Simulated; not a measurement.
## SnH$_{6}$SO$_{3}$: molecular dynamics (part 1 of 4)

- system: SnH$_{6}$SO$_{3}$
- method: RHF/def2-SVP

It belongs to a series of runs on one base structure; here: dynamics from the highest image of the converged band. Figures and captions count atoms from 1; the log counts them from 0 in places.

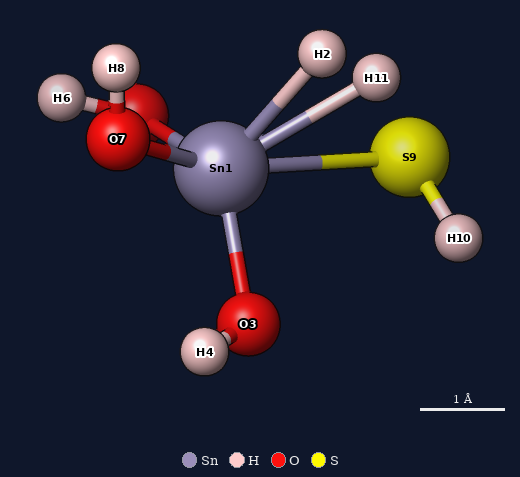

**Figure 1.** The structure as given in the input (ball-and-stick view, seen at a tilt; atoms are numbered from 1 in the order of the input). Sticks mark near contacts. Bond lengths as drawn: H–O 0.94 to 0.95 Å, H–S 1.34 Å, H–Sn 1.97 to 2.16 Å, O–Sn 1.94 to 1.97 Å and S–Sn 2.63 Å.

### Input
```yaml
crystal:
  periodic: [false, false, false]
  atoms:
    - { symbol: Sn, position_ang: [0.203631, 0.270701, 0.034286] }
    - { symbol: H, position_ang: [-0.132353, 0.089626, 1.970762] }
    - { symbol: O, position_ang: [1.914993, -0.294297, -0.692683] }
    - { symbol: H, position_ang: [1.898756, -1.162178, -1.073365] }
    - { symbol: O, position_ang: [-0.985731, 1.551895, -0.811852] }
    - { symbol: H, position_ang: [-1.690999, 1.169868, -1.315437] }
    - { symbol: O, position_ang: [-0.745121, -1.425619, -0.256181] }
    - { symbol: H, position_ang: [-1.424069, -1.692682, 0.343958] }
    - { symbol: S, position_ang: [1.386297, 2.16809, 1.427399] }
    - { symbol: H, position_ang: [2.552024, 1.515931, 1.510587] }
    - { symbol: H, position_ang: [0.451171, 0.919065, 2.080626] }
basis:
  gaussian: { orbitals: def2-SVP }
hamiltonian:
  xc: hf
md:
  timestep: 0.5
  n_steps: 200
  ensemble: nve
  temperature: 300.0
  initial_velocities: maxwell_boltzmann
  seed: 3465
```

Hardware: 2 threads of Arm Neoverse V2, 24 GiB of memory available, shared host.

Launch command:
```bash
dft run input.yaml --threads 2 --pin off --max-ram 3072MiB --backend cpu --events-out ev --progress --plain --runs-dir out
```

### The program's output
```
Engine: dft, aarch64-unknown-linux-gnu
Functional definition: HF
  exchange = exact_x
  correlation = 0
1294 factors; integrals over basis functions are off by at most 3.2e-4 eV
mean field evaluation 1: about -22812.6802 eV, gradient 5.7e1 eV
mean field evaluation 2: about -22812.6886 eV, gradient 5.7e1 eV
mean field evaluation 4: about -22819.0206 eV, gradient 3.0e0 eV
mean field evaluation 8: about -22819.0611 eV, gradient 5.7e-4 eV
mean field -22819.06113681 eV, -838.5850294626 hartree, gradient 2.1e-5 eV, S^2 0.000000; 0 other end points of the search recorded, 0 dependent functions left out
the calculation of the forces begins
reference -22819.06113681 eV, -838.5850294626 hartree; 34, 34 occupied and 82, 82 virtual orbitals, 1294 factors
md step     0: t =     0.00 fs  T =   300.0 K  F+E_penalty+E_count = -22819.06113681 eV  E_kin = 0.349002 eV  conserved = -22818.71213481 eV  (31 SCF iters)
these checks for a lower state are left out or cut short: starts, cluster_reference, orbital_swaps, neighbouring_geometries, increment
1294 factors; integrals over basis functions are off by at most 3.3e-4 eV
mean field evaluation 16: about -22819.0557 eV, gradient 5.8e-5 eV
mean field -22819.05572222 eV, -838.5848304800 hartree, gradient 5.8e-5 eV, S^2 0.000000; 0 other end points of the search recorded, 0 dependent functions left out
the calculation of the forces begins
reference -22819.05572222 eV, -838.5848304800 hartree; 34, 34 occupied and 82, 82 virtual orbitals, 1294 factors
md step     1: t =     0.50 fs  T =   295.5 K  F+E_penalty+E_count = -22819.05572222 eV  E_kin = 0.343744 eV  conserved = -22818.71197815 eV  (25 SCF iters)
[... from here on the SCF iterations and repeated set-up lines of each step are left out, up to the last step ...]
md step     2: t =     1.00 fs  T =   283.9 K  F+E_penalty+E_count = -22819.04187855 eV  E_kin = 0.330252 eV  conserved = -22818.71162682 eV  (26 SCF iters)
md step     3: t =     1.50 fs  T =   269.7 K  F+E_penalty+E_count = -22819.02503799 eV  E_kin = 0.313764 eV  conserved = -22818.71127441 eV  (26 SCF iters)
md step     4: t =     2.00 fs  T =   257.6 K  F+E_penalty+E_count = -22819.01071886 eV  E_kin = 0.299639 eV  conserved = -22818.71107994 eV  (26 SCF iters)
md step     5: t =     2.50 fs  T =   250.0 K  F+E_penalty+E_count = -22819.00198942 eV  E_kin = 0.290871 eV  conserved = -22818.71111830 eV  (26 SCF iters)
md step     6: t =     3.00 fs  T =   246.6 K  F+E_penalty+E_count = -22818.99825388 eV  E_kin = 0.286887 eV  conserved = -22818.71136643 eV  (27 SCF iters)
md step     7: t =     3.50 fs  T =   244.1 K  F+E_penalty+E_count = -22818.99562537 eV  E_kin = 0.283916 eV  conserved = -22818.71170945 eV  (28 SCF iters)
md step     8: t =     4.00 fs  T =   237.9 K  F+E_penalty+E_count = -22818.98877808 eV  E_kin = 0.276808 eV  conserved = -22818.71196993 eV  (28 SCF iters)
md step     9: t =     4.50 fs  T =   225.0 K  F+E_penalty+E_count = -22818.97375696 eV  E_kin = 0.261781 eV  conserved = -22818.71197563 eV  (28 SCF iters)
md step    10: t =     5.00 fs  T =   205.4 K  F+E_penalty+E_count = -22818.95060145 eV  E_kin = 0.238932 eV  conserved = -22818.71166991 eV  (28 SCF iters)
md step    11: t =     5.50 fs  T =   183.0 K  F+E_penalty+E_count = -22818.92410297 eV  E_kin = 0.212906 eV  conserved = -22818.71119678 eV  (28 SCF iters)
md step    12: t =     6.00 fs  T =   163.9 K  F+E_penalty+E_count = -22818.90151734 eV  E_kin = 0.190668 eV  conserved = -22818.71084919 eV  (28 SCF iters)
md step    13: t =     6.50 fs  T =   152.4 K  F+E_penalty+E_count = -22818.88814825 eV  E_kin = 0.177297 eV  conserved = -22818.71085093 eV  (28 SCF iters)
md step    14: t =     7.00 fs  T =   148.6 K  F+E_penalty+E_count = -22818.88402952 eV  E_kin = 0.172871 eV  conserved = -22818.71115832 eV  (28 SCF iters)
md step    15: t =     7.50 fs  T =   148.8 K  F+E_penalty+E_count = -22818.88456088 eV  E_kin = 0.173062 eV  conserved = -22818.71149839 eV  (28 SCF iters)
md step    16: t =     8.00 fs  T =   148.7 K  F+E_penalty+E_count = -22818.88455060 eV  E_kin = 0.172948 eV  conserved = -22818.71160274 eV  (28 SCF iters)
md step    17: t =     8.50 fs  T =   146.9 K  F+E_penalty+E_count = -22818.88230773 eV  E_kin = 0.170922 eV  conserved = -22818.71138556 eV  (28 SCF iters)
md step    18: t =     9.00 fs  T =   146.3 K  F+E_penalty+E_count = -22818.88108145 eV  E_kin = 0.170139 eV  conserved = -22818.71094254 eV  (27 SCF iters)
md step    19: t =     9.50 fs  T =   152.4 K  F+E_penalty+E_count = -22818.88772031 eV  E_kin = 0.177277 eV  conserved = -22818.71044357 eV  (27 SCF iters)
md step    20: t =    10.00 fs  T =   172.0 K  F+E_penalty+E_count = -22818.91008616 eV  E_kin = 0.200050 eV  conserved = -22818.71003621 eV  (27 SCF iters)
md step    21: t =    10.50 fs  T =   210.5 K  F+E_penalty+E_count = -22818.95473571 eV  E_kin = 0.244929 eV  conserved = -22818.70980652 eV  (27 SCF iters)
md step    22: t =    11.00 fs  T =   271.5 K  F+E_penalty+E_count = -22819.02558573 eV  E_kin = 0.315800 eV  conserved = -22818.70978561 eV  (32 SCF iters)
md step    23: t =    11.50 fs  T =   355.5 K  F+E_penalty+E_count = -22819.12353499 eV  E_kin = 0.413549 eV  conserved = -22818.70998570 eV  (26 SCF iters)
md step    24: t =    12.00 fs  T =   460.8 K  F+E_penalty+E_count = -22819.24650974 eV  E_kin = 0.536054 eV  conserved = -22818.71045525 eV  (26 SCF iters)
md step    25: t =    12.50 fs  T =   582.6 K  F+E_penalty+E_count = -22819.38906666 eV  E_kin = 0.677735 eV  conserved = -22818.71133149 eV  (26 SCF iters)
md step    26: t =    13.00 fs  T =   711.6 K  F+E_penalty+E_count = -22819.54070363 eV  E_kin = 0.827867 eV  conserved = -22818.71283675 eV  (25 SCF iters)
md step    27: t =    13.50 fs  T =   832.0 K  F+E_penalty+E_count = -22819.68296520 eV  E_kin = 0.967864 eV  conserved = -22818.71510076 eV  (24 SCF iters)
md step    28: t =    14.00 fs  T =   920.1 K  F+E_penalty+E_count = -22819.78807122 eV  E_kin = 1.070336 eV  conserved = -22818.71773519 eV  (24 SCF iters)
md step    29: t =    14.50 fs  T =   950.8 K  F+E_penalty+E_count = -22819.82540705 eV  E_kin = 1.106057 eV  conserved = -22818.71935012 eV  (24 SCF iters)
md step    30: t =    15.00 fs  T =   914.7 K  F+E_penalty+E_count = -22819.78203828 eV  E_kin = 1.064129 eV  conserved = -22818.71790933 eV  (24 SCF iters)
md step    31: t =    15.50 fs  T =   839.9 K  F+E_penalty+E_count = -22819.69004993 eV  E_kin = 0.977093 eV  conserved = -22818.71295669 eV  (24 SCF iters)
md step    32: t =    16.00 fs  T =   791.2 K  F+E_penalty+E_count = -22819.62844143 eV  E_kin = 0.920391 eV  conserved = -22818.70804998 eV  (24 SCF iters)
md step    33: t =    16.50 fs  T =   826.9 K  F+E_penalty+E_count = -22819.67018814 eV  E_kin = 0.961972 eV  conserved = -22818.70821575 eV  (24 SCF iters)
md step    34: t =    17.00 fs  T =   945.6 K  F+E_penalty+E_count = -22819.81352374 eV  E_kin = 1.100063 eV  conserved = -22818.71346093 eV  (24 SCF iters)
md step    35: t =    17.50 fs  T =  1085.9 K  F+E_penalty+E_count = -22819.98202539 eV  E_kin = 1.263264 eV  conserved = -22818.71876125 eV  (24 SCF iters)
md step    36: t =    18.00 fs  T =  1180.4 K  F+E_penalty+E_count = -22820.09363121 eV  E_kin = 1.373152 eV  conserved = -22818.72047955 eV  (24 SCF iters)
md step    37: t =    18.50 fs  T =  1199.9 K  F+E_penalty+E_count = -22820.11482250 eV  E_kin = 1.395875 eV  conserved = -22818.71894721 eV  (24 SCF iters)
md step    38: t =    19.00 fs  T =  1155.5 K  F+E_penalty+E_count = -22820.06044685 eV  E_kin = 1.344234 eV  conserved = -22818.71621250 eV  (24 SCF iters)
md step    39: t =    19.50 fs  T =  1076.4 K  F+E_penalty+E_count = -22819.96603990 eV  E_kin = 1.252186 eV  conserved = -22818.71385350 eV  (24 SCF iters)
md step    40: t =    20.00 fs  T =   990.1 K  F+E_penalty+E_count = -22819.86430003 eV  E_kin = 1.151876 eV  conserved = -22818.71242373 eV  (25 SCF iters)
md step    41: t =    20.50 fs  T =   914.7 K  F+E_penalty+E_count = -22819.77581175 eV  E_kin = 1.064066 eV  conserved = -22818.71174617 eV  (25 SCF iters)
md step    42: t =    21.00 fs  T =   859.0 K  F+E_penalty+E_count = -22819.71067331 eV  E_kin = 0.999268 eV  conserved = -22818.71140557 eV  (25 SCF iters)
md step    43: t =    21.50 fs  T =   827.6 K  F+E_penalty+E_count = -22819.67396572 eV  E_kin = 0.962822 eV  conserved = -22818.71114342 eV  (25 SCF iters)
md step    44: t =    22.00 fs  T =   823.7 K  F+E_penalty+E_count = -22819.66918899 eV  E_kin = 0.958196 eV  conserved = -22818.71099250 eV  (25 SCF iters)
md step    45: t =    22.50 fs  T =   848.1 K  F+E_penalty+E_count = -22819.69775313 eV  E_kin = 0.986658 eV  conserved = -22818.71109500 eV  (25 SCF iters)
md step    46: t =    23.00 fs  T =   898.8 K  F+E_penalty+E_count = -22819.75704386 eV  E_kin = 1.045597 eV  conserved = -22818.71144734 eV  (26 SCF iters)
md step    47: t =    23.50 fs  T =   970.3 K  F+E_penalty+E_count = -22819.84060505 eV  E_kin = 1.128732 eV  conserved = -22818.71187334 eV  (25 SCF iters)
md step    48: t =    24.00 fs  T =  1056.1 K  F+E_penalty+E_count = -22819.94080674 eV  E_kin = 1.228575 eV  conserved = -22818.71223201 eV  (29 SCF iters)
md step    49: t =    24.50 fs  T =  1150.5 K  F+E_penalty+E_count = -22820.05106766 eV  E_kin = 1.338475 eV  conserved = -22818.71259301 eV  (25 SCF iters)
md step    50: t =    25.00 fs  T =  1248.0 K  F+E_penalty+E_count = -22820.16503925 eV  E_kin = 1.451824 eV  conserved = -22818.71321547 eV  (25 SCF iters)
md step    51: t =    25.50 fs  T =  1339.8 K  F+E_penalty+E_count = -22820.27298534 eV  E_kin = 1.558608 eV  conserved = -22818.71437695 eV  (25 SCF iters)
md step    52: t =    26.00 fs  T =  1411.3 K  F+E_penalty+E_count = -22820.35796872 eV  E_kin = 1.641832 eV  conserved = -22818.71613707 eV  (24 SCF iters)
md step    53: t =    26.50 fs  T =  1442.0 K  F+E_penalty+E_count = -22820.39558175 eV  E_kin = 1.677560 eV  conserved = -22818.71802220 eV  (24 SCF iters)
md step    54: t =    27.00 fs  T =  1412.1 K  F+E_penalty+E_count = -22820.36159585 eV  E_kin = 1.642767 eV  conserved = -22818.71882857 eV  (24 SCF iters)
md step    55: t =    27.50 fs  T =  1317.8 K  F+E_penalty+E_count = -22820.24998354 eV  E_kin = 1.533030 eV  conserved = -22818.71695377 eV  (24 SCF iters)
md step    56: t =    28.00 fs  T =  1188.6 K  F+E_penalty+E_count = -22820.09473363 eV  E_kin = 1.382722 eV  conserved = -22818.71201159 eV  (24 SCF iters)
md step    57: t =    28.50 fs  T =  1087.6 K  F+E_penalty+E_count = -22819.97200776 eV  E_kin = 1.265290 eV  conserved = -22818.70671808 eV  (25 SCF iters)
md step    58: t =    29.00 fs  T =  1077.9 K  F+E_penalty+E_count = -22819.95940024 eV  E_kin = 1.253956 eV  conserved = -22818.70544410 eV  (25 SCF iters)
md step    59: t =    29.50 fs  T =  1174.6 K  F+E_penalty+E_count = -22820.07565399 eV  E_kin = 1.366445 eV  conserved = -22818.70920896 eV  (25 SCF iters)
md step    60: t =    30.00 fs  T =  1334.0 K  F+E_penalty+E_count = -22820.26637352 eV  E_kin = 1.551854 eV  conserved = -22818.71451936 eV  (25 SCF iters)
md step    61: t =    30.50 fs  T =  1489.9 K  F+E_penalty+E_count = -22820.45109295 eV  E_kin = 1.733240 eV  conserved = -22818.71785301 eV  (38 SCF iters)
md step    62: t =    31.00 fs  T =  1595.2 K  F+E_penalty+E_count = -22820.57423885 eV  E_kin = 1.855733 eV  conserved = -22818.71850610 eV  (37 SCF iters)
md step    63: t =    31.50 fs  T =  1634.6 K  F+E_penalty+E_count = -22820.61909137 eV  E_kin = 1.901616 eV  conserved = -22818.71747578 eV  (38 SCF iters)
md step    64: t =    32.00 fs  T =  1616.1 K  F+E_penalty+E_count = -22820.59592123 eV  E_kin = 1.880089 eV  conserved = -22818.71583188 eV  (38 SCF iters)
md step    65: t =    32.50 fs  T =  1558.0 K  F+E_penalty+E_count = -22820.52669128 eV  E_kin = 1.812475 eV  conserved = -22818.71421597 eV  (40 SCF iters)
md step    66: t =    33.00 fs  T =  1480.2 K  F+E_penalty+E_count = -22820.43492871 eV  E_kin = 1.721995 eV  conserved = -22818.71293405 eV  (40 SCF iters)
md step    67: t =    33.50 fs  T =  1399.7 K  F+E_penalty+E_count = -22820.34040177 eV  E_kin = 1.628313 eV  conserved = -22818.71208843 eV  (40 SCF iters)
md step    68: t =    34.00 fs  T =  1328.4 K  F+E_penalty+E_count = -22820.25696685 eV  E_kin = 1.545326 eV  conserved = -22818.71164071 eV  (41 SCF iters)
md step    69: t =    34.50 fs  T =  1273.3 K  F+E_penalty+E_count = -22820.19268223 eV  E_kin = 1.481229 eV  conserved = -22818.71145295 eV  (40 SCF iters)
md step    70: t =    35.00 fs  T =  1238.0 K  F+E_penalty+E_count = -22820.15157418 eV  E_kin = 1.440232 eV  conserved = -22818.71134209 eV  (39 SCF iters)
md step    71: t =    35.50 fs  T =  1225.0 K  F+E_penalty+E_count = -22820.13624699 eV  E_kin = 1.425098 eV  conserved = -22818.71114944 eV  (40 SCF iters)
md step    72: t =    36.00 fs  T =  1237.3 K  F+E_penalty+E_count = -22820.15019504 eV  E_kin = 1.439360 eV  conserved = -22818.71083487 eV  (40 SCF iters)
md step    73: t =    36.50 fs  T =  1278.9 K  F+E_penalty+E_count = -22820.19838806 eV  E_kin = 1.487826 eV  conserved = -22818.71056243 eV  (39 SCF iters)
md step    74: t =    37.00 fs  T =  1353.1 K  F+E_penalty+E_count = -22820.28488058 eV  E_kin = 1.574168 eV  conserved = -22818.71071275 eV  (39 SCF iters)
md step    75: t =    37.50 fs  T =  1457.4 K  F+E_penalty+E_count = -22820.40724522 eV  E_kin = 1.695469 eV  conserved = -22818.71177600 eV  (38 SCF iters)
md step    76: t =    38.00 fs  T =  1577.8 K  F+E_penalty+E_count = -22820.54958245 eV  E_kin = 1.835506 eV  conserved = -22818.71407680 eV  (38 SCF iters)
md step    77: t =    38.50 fs  T =  1685.7 K  F+E_penalty+E_count = -22820.67839246 eV  E_kin = 1.961027 eV  conserved = -22818.71736541 eV  (37 SCF iters)
md step    78: t =    39.00 fs  T =  1742.4 K  F+E_penalty+E_count = -22820.74741070 eV  E_kin = 2.026954 eV  conserved = -22818.72045692 eV  (37 SCF iters)
md step    79: t =    39.50 fs  T =  1715.0 K  F+E_penalty+E_count = -22820.71637574 eV  E_kin = 1.995105 eV  conserved = -22818.72127038 eV  (37 SCF iters)
md step    80: t =    40.00 fs  T =  1602.1 K  F+E_penalty+E_count = -22820.58168313 eV  E_kin = 1.863739 eV  conserved = -22818.71794426 eV  (37 SCF iters)
md step    81: t =    40.50 fs  T =  1452.2 K  F+E_penalty+E_count = -22820.40067357 eV  E_kin = 1.689362 eV  conserved = -22818.71131127 eV  (37 SCF iters)
md step    82: t =    41.00 fs  T =  1348.5 K  F+E_penalty+E_count = -22820.27491530 eV  E_kin = 1.568759 eV  conserved = -22818.70615580 eV  (38 SCF iters)
md step    83: t =    41.50 fs  T =  1352.4 K  F+E_penalty+E_count = -22820.28033638 eV  E_kin = 1.573314 eV  conserved = -22818.70702218 eV  (39 SCF iters)
md step    84: t =    42.00 fs  T =  1454.2 K  F+E_penalty+E_count = -22820.40433050 eV  E_kin = 1.691761 eV  conserved = -22818.71256940 eV  (40 SCF iters)
md step    85: t =    42.50 fs  T =  1586.6 K  F+E_penalty+E_count = -22820.56341790 eV  E_kin = 1.845747 eV  conserved = -22818.71767113 eV  (39 SCF iters)
md step    86: t =    43.00 fs  T =  1680.9 K  F+E_penalty+E_count = -22820.67495723 eV  E_kin = 1.955507 eV  conserved = -22818.71944992 eV  (38 SCF iters)
md step    87: t =    43.50 fs  T =  1705.3 K  F+E_penalty+E_count = -22820.70227900 eV  E_kin = 1.983838 eV  conserved = -22818.71844076 eV  (38 SCF iters)
md step    88: t =    44.00 fs  T =  1663.7 K  F+E_penalty+E_count = -22820.65172619 eV  E_kin = 1.935496 eV  conserved = -22818.71623036 eV  (38 SCF iters)
md step    89: t =    44.50 fs  T =  1579.3 K  F+E_penalty+E_count = -22820.55117245 eV  E_kin = 1.837289 eV  conserved = -22818.71388308 eV  (39 SCF iters)
md step    90: t =    45.00 fs  T =  1480.0 K  F+E_penalty+E_count = -22820.43361381 eV  E_kin = 1.721776 eV  conserved = -22818.71183737 eV  (39 SCF iters)
md step    91: t =    45.50 fs  T =  1391.7 K  F+E_penalty+E_count = -22820.32928563 eV  E_kin = 1.618998 eV  conserved = -22818.71028796 eV  (39 SCF iters)
md step    92: t =    46.00 fs  T =  1334.3 K  F+E_penalty+E_count = -22820.26166278 eV  E_kin = 1.552259 eV  conserved = -22818.70940340 eV  (38 SCF iters)
md step    93: t =    46.50 fs  T =  1319.6 K  F+E_penalty+E_count = -22820.24436903 eV  E_kin = 1.535108 eV  conserved = -22818.70926072 eV  (39 SCF iters)
md step    94: t =    47.00 fs  T =  1349.7 K  F+E_penalty+E_count = -22820.27981721 eV  E_kin = 1.570102 eV  conserved = -22818.70971520 eV  (40 SCF iters)
md step    95: t =    47.50 fs  T =  1419.0 K  F+E_penalty+E_count = -22820.36127826 eV  E_kin = 1.650824 eV  conserved = -22818.71045403 eV  (40 SCF iters)
md step    96: t =    48.00 fs  T =  1518.3 K  F+E_penalty+E_count = -22820.47750618 eV  E_kin = 1.766286 eV  conserved = -22818.71122055 eV  (40 SCF iters)
md step    97: t =    48.50 fs  T =  1637.3 K  F+E_penalty+E_count = -22820.61666663 eV  E_kin = 1.904687 eV  conserved = -22818.71197965 eV  (39 SCF iters)
md step    98: t =    49.00 fs  T =  1765.8 K  F+E_penalty+E_count = -22820.76708663 eV  E_kin = 2.054187 eV  conserved = -22818.71289972 eV  (39 SCF iters)
md step    99: t =    49.50 fs  T =  1891.8 K  F+E_penalty+E_count = -22820.91498197 eV  E_kin = 2.200763 eV  conserved = -22818.71421920 eV  (39 SCF iters)
md step   100: t =    50.00 fs  T =  1998.6 K  F+E_penalty+E_count = -22821.04118632 eV  E_kin = 2.325101 eV  conserved = -22818.71608537 eV  (38 SCF iters)
md step   101: t =    50.50 fs  T =  2064.0 K  F+E_penalty+E_count = -22821.11949955 eV  E_kin = 2.401144 eV  conserved = -22818.71835592 eV  (38 SCF iters)
md step   102: t =    51.00 fs  T =  2062.6 K  F+E_penalty+E_count = -22821.11978235 eV  E_kin = 2.399458 eV  conserved = -22818.72032460 eV  (38 SCF iters)
md step   103: t =    51.50 fs  T =  1976.4 K  F+E_penalty+E_count = -22821.01969392 eV  E_kin = 2.299186 eV  conserved = -22818.72050820 eV  (37 SCF iters)
md step   104: t =    52.00 fs  T =  1813.6 K  F+E_penalty+E_count = -22820.82696823 eV  E_kin = 2.109783 eV  conserved = -22818.71718573 eV  (37 SCF iters)
md step   105: t =    52.50 fs  T =  1626.0 K  F+E_penalty+E_count = -22820.60213943 eV  E_kin = 1.891639 eV  conserved = -22818.71050076 eV  (37 SCF iters)
```

The run behind this (11 atoms in its input) needed 6.9 min of wall time on 2 threads of Arm Neoverse V2. The machine was shared, and the program was a development build.
